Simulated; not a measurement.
**C$_{2}$H$_{10}$FNO$_{2}$Si$_{2}$: density, localisation and related maps**

```xyz
18

Si   -0.5212   -0.2922    0.1270
O    -1.3629   -0.3449    1.5920
Si   -1.2809    0.1549    3.2522
H    -2.6828    0.0422    3.8033
H    -0.3488   -0.7551    4.0234
H    -0.7986    1.5866    3.3623
F     1.1313   -0.2228    0.5372
O    -0.6904    1.1536   -0.7903
H    -1.5721    1.4027   -1.1407
N    -1.0173   -1.6708   -0.8160
C    -1.5196   -2.9049   -0.2020
H    -1.7518   -2.7208    0.8577
H    -2.4485   -3.2316   -0.7093
H    -0.7811   -3.7299   -0.2721
C    -0.7511   -1.7412   -2.2590
H    -1.6689   -2.0385   -2.8038
H    -0.4319   -0.7537   -2.6289
H     0.0426   -2.4788   -2.4952
```

Computed with RKS PBE/6-31G.

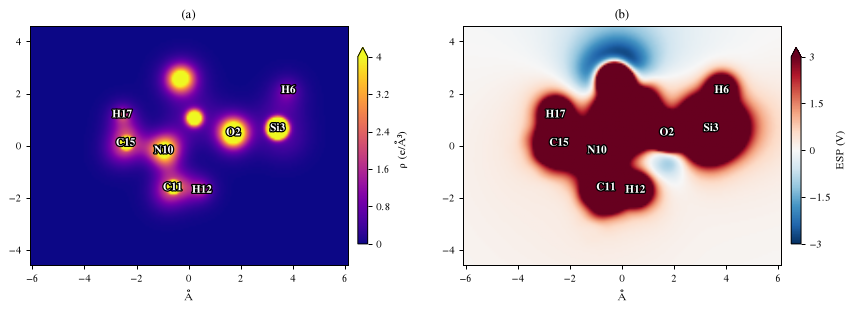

Figure 1. (a) total electron density; (b) molecular electrostatic potential on the plane of atoms N10, C15 and H17.

Interpret the plot.

Answer. The section cuts through O, Si, H, N and C sites.
C–N (1.47 Å): ρ at the midpoint is about 1.7 e/Å³.
Si–O (1.74 Å): ρ at the midpoint is about 0.77 e/Å³.
C–H (1.10 Å): ρ is about 1.9 e/Å³ halfway.
In this plane, outside the dense part of the molecule, the potential is most negative (−2.7 V) near O8, which lies off the plane.

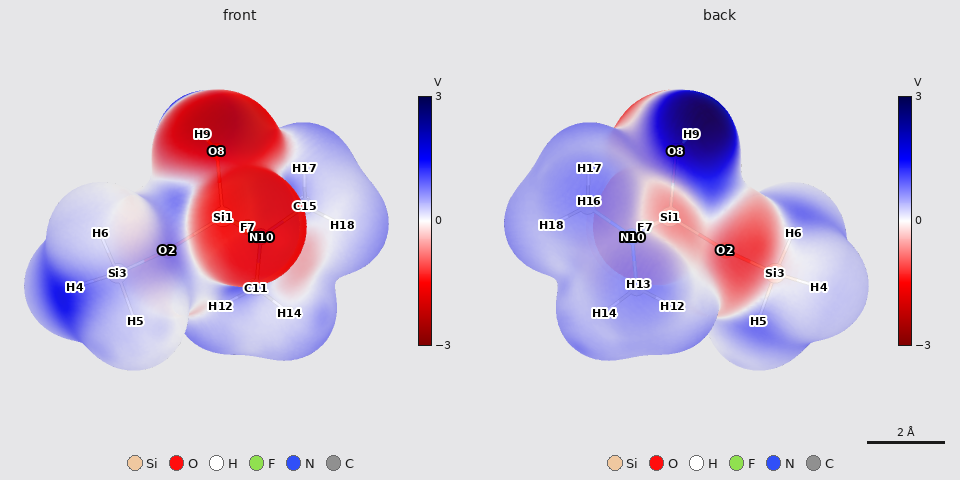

Figure 2. The molecular electrostatic potential painted on the density surface at 0.002 e/bohr³, seen from the front and from behind; red is negative and blue positive.

Describe the electrostatic potential map.

Answer. The most negative region (about −2.1 V) lies over O8, the most positive (about +2.7 V) over H9. O8 is a likely acceptor of a hydrogen bond.

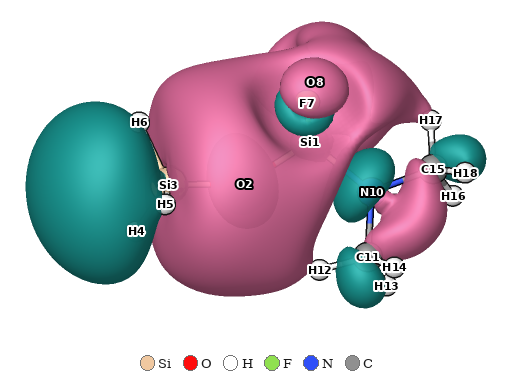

Figure 3. The LUMO at ±0.04 Å⁻³ᐟ² (teal and pink are the two phases), seen at a tilt.

Where does this orbital lie, and at what energy?

Answer. By Hirshfeld shares it lies mainly on Si3 (about 35 %), Si1 (about 15 %) and O2 (about 15 %). Its energy is −1.06 eV.

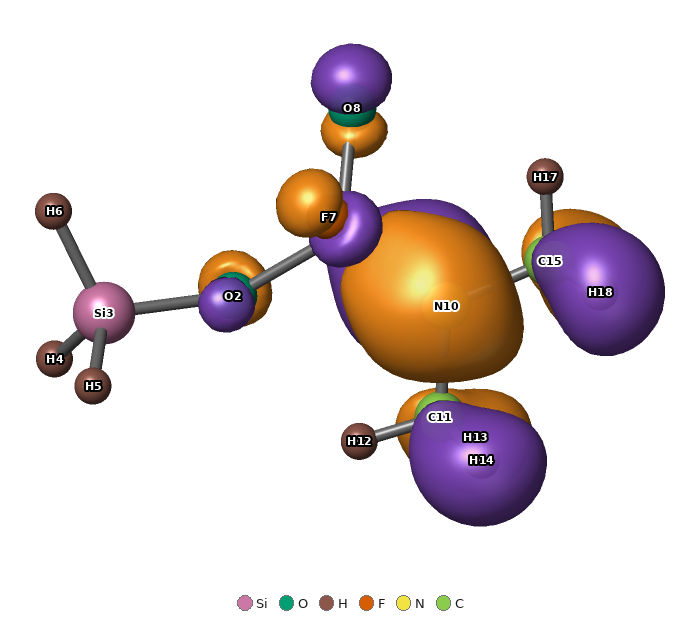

Figure 4. The HOMO at ±0.08 Å⁻³ᐟ² (orange and purple are the two phases), seen across its widest extent.

What is the character of this orbital?

Answer. By Hirshfeld shares it lies mainly on N10 (about 55 %), C11 (about 5 %) and C15 (about 5 %). Its energy is −5.20 eV.

Cost: the PBE/6-31G relaxation behind this (18 atoms in its input) took 2 min (wall time) on 2 threads of Arm Neoverse V2, with a peak memory of 0.19 GiB. Launch command: `dft run input.yaml --threads 2 --pin off --max-ram 3072MiB --backend cpu --events-out ev --progress --plain --runs-dir out`. The host was shared, and the program was a development build.
